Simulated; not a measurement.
# Bands of BP along high-symmetry lines

Two layers of BP, with a = 3.192 Å in the plane. The bands below were computed with PBEsol (a plane-wave cutoff of 420 eV and 9 × 9 × 1 k-points). Dots are the computed points. Zero is the top of the valence band.

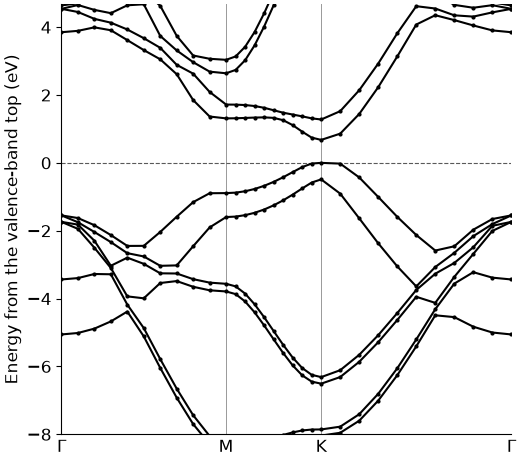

Both band edges lie at K on this path. The gap is 0.68 eV and direct on this path, to within 0.01 eV. PBEsol as a rule gives too small a gap, so the measured one is probably larger.

Run time: 2 s on 4 threads of Intel Xeon 6975P-C (Granite Rapids), shared host (SCF and bands, PBEsol, BP, 4 atoms, k-mesh 9×9×1, cutoff 420 eV).
